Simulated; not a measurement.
# Single-point calculation of Cs$_{3}$C

- system: Cs$_{3}$C (P6₃/mmc, 8 atoms in the cell)
- method: DFT PBE, scalar-relativistic, plane waves, PAW, spin-polarised

The structure was made by swapping elements on the sites of another compound; it need not be a known phase. It belongs to a series of runs on one base structure; here: Ni3Sn (D0_19) type (P6_3/mmc, No. 194). Figures and captions count atoms from 1; the log counts them from 0 in places.

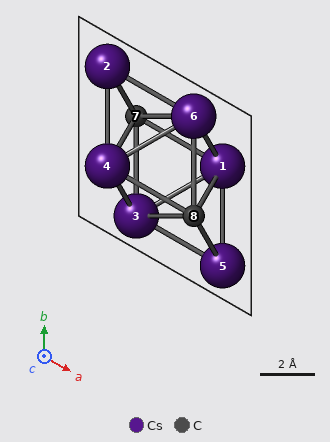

The structure (ball-and-stick view of the cell of the calculation, along the c axis; atoms are numbered from 1 in the order of the input). Near neighbours in the crystal (not all of them lie inside the picture): Cs has 4 C at 3.70 to 3.74 Å and 8 Cs at 3.71 to 3.75 Å; C has 12 Cs at 3.70 to 3.74 Å.

**Input file**
```yaml
crystal:
  lattice:
    - [7.4894382703, 0.0, 0.0]
    - [-3.7447191352, 6.4860438022, 0.0]
    - [0.0, 0.0, 6.0114297747]
  atoms:
    - { symbol: Cs, position: [0.833, 0.666, 0.25] }
    - { symbol: Cs, position: [0.167, 0.833, 0.75] }
    - { symbol: Cs, position: [0.334, 0.167, 0.25] }
    - { symbol: Cs, position: [0.167, 0.334, 0.75] }
    - { symbol: Cs, position: [0.833, 0.167, 0.25] }
    - { symbol: Cs, position: [0.666, 0.833, 0.75] }
    - { symbol: C, position: [0.3333333333, 0.6666666667, 0.25], spin: 1.0 }
    - { symbol: C, position: [0.6666666667, 0.3333333333, 0.75], spin: 1.0 }
basis:
  ecutwfc: 420
kpoints:
  mp_grid: { grid: [3, 3, 4] }
hamiltonian:
  xc: pbe
scf:
  occupations: { method: gaussian, width: 0.1 }
  lower_state_search: "off"
output:
  forces: true
  stress: true
  eigenvalues: true
  populations: true
magnetization:
  spin_polarized: true
```

Run as:
```bash
dft run input.yaml --threads 1 --pin off --max-ram 2560MiB --backend cpu --events-out ev --progress --plain --runs-dir out
```

**The program's output**
```
Engine: dft, x86_64-unknown-linux-gnu
Pseudopotentials: kind: paw
Pseudopotential: Cs, paw, valence charge 9, recommended cutoff 420 eV (normal), Cs.paw
Pseudopotential: C, paw, valence charge 4, recommended cutoff 420 eV (normal), C.paw
Functional definition: PBE
  parameter kappa = 0.804
  parameter beta = 0.06672455060314922
  exchange = pbe_x(kappa = kappa, mu = beta*pi^2/3)
  correlation = pbe_c(beta = beta)
Crystal: 8 atoms, lattice volume = 292.016 Å³
Basis set: ecut = 420 eV, 5673 PW (Γ), exchange–correlation on 108×108×90 points (8 copies of the dense FFT grid, shifted against one another)
Bands: 40, of which v1, the nominal top of the filled ones, is band 31 counted from 1 (30 counted from 0)
Symmetry: 24 space group operations
Space group: P63/mmc (ITA 194), of the structure as read, at distance tolerance 6.6e-5 Å
Magnetic group: BNS 194.263 (UNI 1493), of the structure as read, at distance tolerance 6.6e-5 Å
k-points: 9 of 36
Non-local potential: Cs, projectors of the file, l = 0: 3, l = 1: 2, l = 2: 2, l = 3: 2
Non-local potential: C, projectors of the file, l = 0: 2, l = 1: 2, l = 2: 1
PAW form: soft (Blöchl's): semilocal exchange-correlation on the pseudo side does not see the compensation charge
PAW one-centre angular grid: Cs, 194 points (default); XC on 64 Gauss nodes
PAW one-centre angular grid: C, 110 points (default); XC on 64 Gauss nodes
Initial density: superposition of atomic densities (chi_scale 0.1, normalization cell, long waves kept (reshape's long-wave potential 0.03 eV rms))
Starting moments: Σ|m| = 2 μB on 2 of 8 sites
Initial wavefunctions: pseudopotential atomic-orbital guess
Functional: x = pbe(κ = 0.804, μ = 0.2195149727645171), c = pbe(β = 0.06672455060314922)
iter 1 solved again at ethr=2.82e-3 eV; its pass at ethr=3.10e-3 eV (dr2=1.75e0 eV) is discarded
SCF iter   1: F=—  HF=-34515.054911 eV  |F-HF|=—  |Δ(HF+E_count)|=         —  Δρ=1.02e-2 (↑1.02e-2 ↓9.91e-3)  dr2=1.75e0  dr2_m=2.05e-2  M=2.280 μB ∫|m|=2.789 μB  β_m=1.00  ethr=2.82e-3  ⟨swp⟩=1.0  Hψ=5273  notcnv=0
preconditioner: auto → Kerker (q_TF=auto, 2.107 Å⁻¹)  [metal: Δε(μ)=0.008 eV  Ē_g=9.563 eV  σ=0.100 eV  W_gap=0.04  n_scr=46 (ndim 8)  ℏωp=15.4 eV  f_vac=0.000  D(μ)=8.17/eV (n_scr^D=58)]
spin=Collinear: Kerker preconditioning applied to the charge; magnetization (m = ρ↑ − ρ↓) channel mixes plain (no charge-response kernel on spin).
SCF iter   2: F=—  HF=-34514.939443 eV  |F-HF|=—  |Δ(HF+E_count)|=   1.15e-1  Δρ=5.84e-3 (↑5.56e-3 ↓5.84e-3)  dr2=6.52e-1  dr2_m=5.48e-3  M=2.152 μB ∫|m|=3.022 μB  β_m=1.00  ethr=2.82e-3  ⟨swp⟩=1.9  Hψ=882  notcnv=0
SCF iter   3: F=—  HF=-34514.892229 eV  |F-HF|=—  |Δ(HF+E_count)|=   4.72e-2  Δρ=3.42e-3 (↑3.42e-3 ↓3.20e-3)  dr2=3.19e-1  dr2_m=3.21e-3  M=2.084 μB ∫|m|=3.136 μB  β_m=1.00  ethr=1.05e-3  ⟨swp⟩=2.2  Hψ=940  notcnv=0  defer=3
SCF iter   4: F=—  HF=-34514.855909 eV  |F-HF|=—  |Δ(HF+E_count)|=   3.63e-2  Δρ=2.42e-3 (↑1.43e-3 ↓2.42e-3)  dr2=5.59e-2  dr2_m=2.21e-3  M=2.093 μB ∫|m|=3.336 μB  β_m=1.00  ethr=5.15e-4  ⟨swp⟩=2.8  Hψ=1373  notcnv=0  defer=4
SCF iter   5: F=—  HF=-34514.862055 eV  |F-HF|=—  |Δ(HF+E_count)|=   6.15e-3  Δρ=1.35e-3 (↑9.95e-4 ↓1.35e-3)  dr2=1.56e-2  dr2_m=9.96e-4  M=2.071 μB ∫|m|=3.437 μB  β_m=1.00  ethr=9.02e-5  ⟨swp⟩=1.6  Hψ=882  notcnv=0  defer=4
SCF iter   6: F=—  HF=-34514.868724 eV  |F-HF|=—  |Δ(HF+E_count)|=   6.67e-3  Δρ=7.36e-4 (↑7.36e-4 ↓6.98e-4)  dr2=6.86e-3  dr2_m=4.42e-4  M=2.062 μB ∫|m|=3.499 μB  β_m=0.30  ethr=2.52e-5  ⟨swp⟩=2.2  Hψ=1112  notcnv=0  defer=4
Mixer restart at iter 6: flushing history
spin-set hold released at iteration 6 (site moments contracting): the magnetisation degrees of freedom join the quasi-Newton model from the next iteration; the mixer history was flushed
SCF iter   7: F=—  HF=-34514.870937 eV  |F-HF|=—  |Δ(HF+E_count)|=   2.21e-3  Δρ=7.01e-4 (↑5.03e-4 ↓7.01e-4)  dr2=6.46e-3  dr2_m=4.13e-4  M=2.061 μB ∫|m|=3.529 μB  β_m=0.65  ethr=1.11e-5  ⟨swp⟩=1.8  Hψ=769  notcnv=0  defer=4
SCF iter   8: F=—  HF=-34514.873287 eV  |F-HF|=—  |Δ(HF+E_count)|=   2.35e-3  Δρ=5.88e-4 (↑3.18e-4 ↓5.88e-4)  dr2=5.48e-3  dr2_m=2.91e-4  M=2.059 μB ∫|m|=3.573 μB  β_m=0.74  ethr=1.04e-5  ⟨swp⟩=1.8  Hψ=755  notcnv=0  defer=4
SCF iter   9: F=—  HF=-34514.873614 eV  |F-HF|=—  |Δ(HF+E_count)|=   3.26e-4  Δρ=2.43e-4 (↑1.30e-4 ↓2.43e-4)  dr2=1.37e-3  dr2_m=3.60e-5  M=2.057 μB ∫|m|=3.641 μB  β_m=0.86  ethr=8.83e-6  ⟨swp⟩=2.1  Hψ=1136  notcnv=0  defer=4
SCF iter  10: F=—  HF=-34514.873585 eV  |F-HF|=—  |Δ(HF+E_count)|=   2.88e-5  Δρ=9.79e-5 (↑4.88e-5 ↓9.79e-5)  dr2=4.61e-5  dr2_m=1.10e-5  M=2.057 μB ∫|m|=3.639 μB  β_m=0.93  ethr=2.21e-6  ⟨swp⟩=2.5  Hψ=1200  notcnv=0  defer=4
SCF iter  11: F=—  HF=-34514.873589 eV  |F-HF|=—  |Δ(HF+E_count)|=   4.69e-6  Δρ=2.36e-5 (↑1.39e-5 ↓2.36e-5)  dr2=6.68e-6  dr2_m=5.39e-7  M=2.057 μB ∫|m|=3.624 μB  β_m=0.96  ethr=7.44e-8  ⟨swp⟩=2.2  Hψ=1170  notcnv=0  defer=11
SCF iter  12: F=—  HF=-34514.873590 eV  |F-HF|=—  |Δ(HF+E_count)|=   9.41e-7  Δρ=5.87e-6 (↑4.58e-6 ↓5.87e-6)  dr2=7.59e-7  dr2_m=1.98e-8  M=2.057 μB ∫|m|=3.622 μB  β_m=0.98  ethr=1.08e-8  ⟨swp⟩=2.4  Hψ=1178  notcnv=0  defer=11
iter 13 did not close the SCF: its close was put off for a magnetic moment that had not settled (scf_convergence_deferred on its scf_iter line)
SCF iter  13: F=-34514.873591 eV  HF=-34514.873591 eV  |F-HF|=1.14e-8  |Δ(HF+E_count)|=   2.10e-7  Δρ=2.06e-6 (↑1.07e-6 ↓2.06e-6)  dr2=4.75e-8  dr2_m=3.92e-9  M=2.057 μB ∫|m|=3.622 μB  β_m=0.99  ethr=1.61e-10  ⟨swp⟩=9.7  Hψ=3658  notcnv=0
SCF iter  14: F=-34514.873591 eV  HF=-34514.873591 eV  |F-HF|=9.82e-10  |Δ(HF+E_count)|=   1.87e-8  Δρ=5.92e-7 (↑2.80e-7 ↓5.92e-7)  dr2=3.28e-9  dr2_m=3.67e-10  M=2.057 μB ∫|m|=3.623 μB  ethr=7.66e-11  ⟨swp⟩=2.1  Hψ=2333  notcnv=0
SCF 1 converged in 14 iterations: F = -34514.873591 eV  dr2 = 3.28e-9
  greatest PAW one-centre occupation: 0.928 electrons in one spin orbital (limit 2), on the Cs atom at site 5 (counted from 0), in its partial waves of l = 0
```

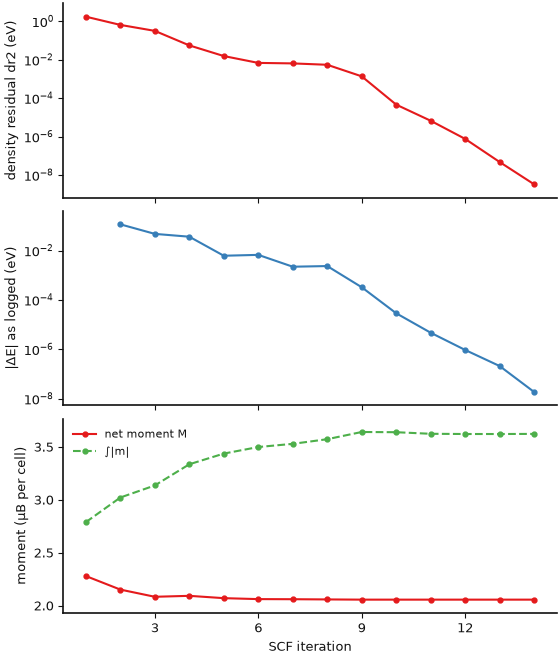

Convergence of the self-consistent field: density residual dr2, size of the energy change and magnetic moment against the SCF iteration. The residual falls at every step. The net moment goes from 2.3 to 2.1 μB per cell.

```
SCF converged after 14 iterations
Magnetization: 2.0570 μB (32.0285 up, 29.9715 down)
Absolute magnetization: 3.6248 μB (∫|ρ↑−ρ↓|, with the PAW one-centre terms)
Spin contamination: 0.6204 ħ² per cell (⟨S²⟩ above its minimum at these occupations)
Per-site moments (μB) at R_I (Å): [(-0.04788317485378221, 1.5262472455278038), (-0.047883174853782975, 1.5262472455278036), (-0.047883174853782795, 1.526247245527804), (-0.04788317485378239, 1.5262472455278038), (-0.047883174853783156, 1.5262472455278036), (-0.047883174853782934, 1.526247245527804), (1.2796019461043238, 1.5262472455278036), (1.2796019461043235, 1.5262472455278036)]
Free energy (F): -34514.873591 eV
Harris-Foulkes:  -34514.873591 eV  (|F-HF|=9.82e-10)
Internal energy: -34514.840099 eV  (E = F + TS)
E sigma→0 (E₀):  -34514.856845 eV
Entropy (-TS):   -0.033491 eV (-4.186 meV/atom)
Fermi energy:    7.887486 eV
--- Per-component energies (eV) ---
  E_band       = -217.281156
  E_kinetic    = 1017.566033
  E_local      = -1353.117488  (includes V_loc(G=0)·N_el)
  E_nonlocal   = 236.891989
  E_hartree    = 445.295779
  E_xc         = -1139.572350
  E_vxc        = -875.226817  (∫ρ·V_xc dr)
  E_paw        = -30595.993323  (= ΣΔE_a)
  E_vpaw       = -133.986163  (= ΣTr[D̂ρ^β])
  E_aug_tail   = -0.000002  (compensation charges beyond the density's cutoff)
  E_ewald      = -3125.910737
  E_smearing   = -0.033491  (= −TS)
  E_closure    = 0.000000  (closes the sum)
  Σ components = -34514.873591   (vs F -34514.873591, Δ=0.00e0)
--- Forces (eV/Å), atoms counted from 1 ---
  atom   1  Cs     0.00000000    -0.65032114    -0.00000000
  atom   2  Cs     0.56319463    -0.32516057    -0.00000000
  atom   3  Cs     0.56319463     0.32516057     0.00000000
  atom   4  Cs    -0.00000000     0.65032114     0.00000000
  atom   5  Cs    -0.56319463     0.32516057     0.00000000
  atom   6  Cs    -0.56319463    -0.32516057    -0.00000000
  atom   7  C     -0.00000000     0.00000000     0.00000000
  atom   8  C      0.00000000    -0.00000000    -0.00000000
  max |Σ_I F_I| component: 5.50e-16 eV/Å
--- Stress (GPa, compression-positive) ---
        1.142348       0.000000       0.000000
        0.000000       1.142348       0.000000
        0.000000       0.000000       1.141386
  P = ⅓ Tr σ = 1.1420 GPa (11.420 kbar)
--- Band table (eV; the first three rows and the last of 18) ---
  k-point 0 ↑: bands = ["-16.2133", "-15.8329", "-15.8329", "-15.7980", "-15.6312", "-15.6312", "-4.2464", "-3.9473", "-3.6984", "-3.2863", "-3.2863", "-3.1365", "-3.1365", "-3.1113", "-3.1113", "-2.4115", "-2.1461", "-2.1461", "-1.8695", "-1.8695", "-1.8447", "-1.8447", "-1.8407", "-1.6761", "-0.7518", "-0.7161", "6.3973", "7.1298", "7.1707", "7.1707", "7.1758", "7.1758", "7.6247", "8.5684", "8.6632", "8.6632", "8.7898", "9.1532", "9.6312", "9.6312"]
  k-point 1 ↑: bands = ["-16.1558", "-15.8624", "-15.8035", "-15.8035", "-15.6609", "-15.6609", "-4.1991", "-4.0332", "-3.5974", "-3.5974", "-3.4171", "-3.3408", "-3.3408", "-2.6056", "-2.6056", "-2.3142", "-2.2443", "-2.1012", "-2.1012", "-1.8796", "-1.8796", "-1.7957", "-1.7855", "-1.7855", "-0.7163", "-0.6154", "6.6545", "6.8038", "7.1426", "7.1426", "7.2643", "7.2643", "8.0444", "8.2095", "8.7640", "8.7640", "8.9081", "8.9081", "9.0056", "9.4335"]
  k-point 2 ↑: bands = ["-16.0126", "-16.0126", "-15.7324", "-15.7324", "-15.7324", "-15.7324", "-4.1088", "-4.1088", "-3.6181", "-3.6181", "-3.6181", "-3.6181", "-2.8844", "-2.8844", "-2.1433", "-2.1433", "-2.1433", "-2.1433", "-2.0660", "-2.0660", "-1.8521", "-1.8521", "-1.8521", "-1.8521", "-0.6357", "-0.6357", "6.7817", "6.7817", "7.2017", "7.2017", "7.2017", "7.2017", "8.2944", "8.2944", "9.0538", "9.0538", "9.0538", "9.0538", "9.2855", "9.2855"]
  k-point 8 ↓: bands = ["-15.9058", "-15.9058", "-15.8844", "-15.8844", "-15.7489", "-15.7489", "-3.6310", "-3.6310", "-3.6241", "-3.6241", "-3.5455", "-3.5455", "-2.8840", "-2.8840", "-2.6701", "-2.6701", "-2.3582", "-2.3582", "-2.3371", "-2.3371", "-2.0138", "-2.0138", "-1.8898", "-1.8898", "0.9296", "0.9296", "7.5026", "7.5026", "7.5227", "7.5227", "7.9636", "7.9636", "8.5353", "8.5353", "9.6530", "9.6530", "9.8503", "9.8503", "9.8728", "9.8728"]
--- Löwdin populations: 8 sites ---
  site symbol       q [e]    m [muB]
     0     Cs      8.2485    -0.0286
     1     Cs      8.2485    -0.0286
     2     Cs      8.2485    -0.0286
     3     Cs      8.2485    -0.0286
     4     Cs      8.2485    -0.0286
     5     Cs      8.2485    -0.0286
     6      C      5.2213     1.4643
     7      C      5.2213     1.4643
  spilling = 0.033326 (of n_electrons = 62.000000)
```

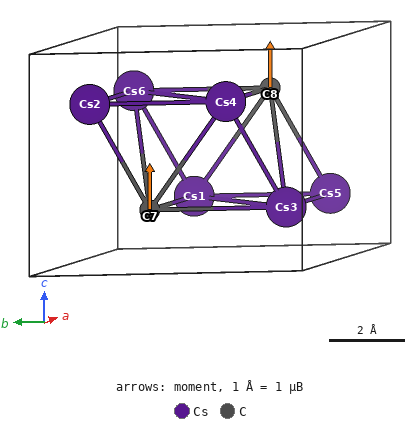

Magnetic moments of the sites as orange arrows (ball-and-stick view of the cell of the calculation, seen at an oblique angle; atoms are numbered from 1 in the order of the input); small moments hardly show. The run is collinear, so the axis drawn is arbitrary. Site moments: C7, C8 (1.28 μB). They are counted near the atoms and needn't add up to the moment of the cell.

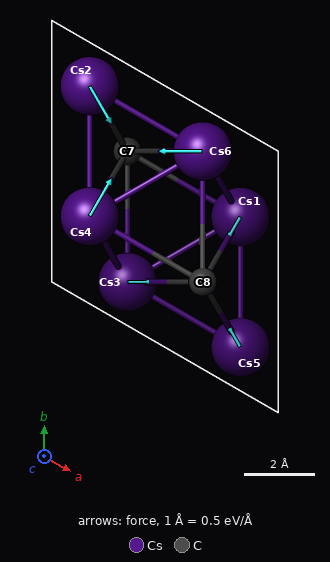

Forces on the atoms as teal arrows (ball-and-stick view of the cell of the calculation, along the c axis; atoms are numbered from 1 in the order of the input). The largest act on all 6 Cs atoms (0.65 eV/Å). The geometry is not a stationary point of this energy.

**Key numbers**

```csv
quantity,value
outcome,converged
space group (tolerance 0.01 Å),P6₃/mmc (194)
electrons treated,62
free energy,−34514.8736 eV
Fermi energy,7.887 eV
gap on the k-point mesh,none (metallic)
net moment of the cell,2.06 μB
integrated absolute moment,3.62 μB
pressure,1.14 GPa
largest force (length of the vector),0.650 eV/Å
hardware,"1 thread of Intel Xeon (Granite Rapids), 128 GiB of memory available, shared host"
wall time,14 s
peak memory,0.68 GiB
```
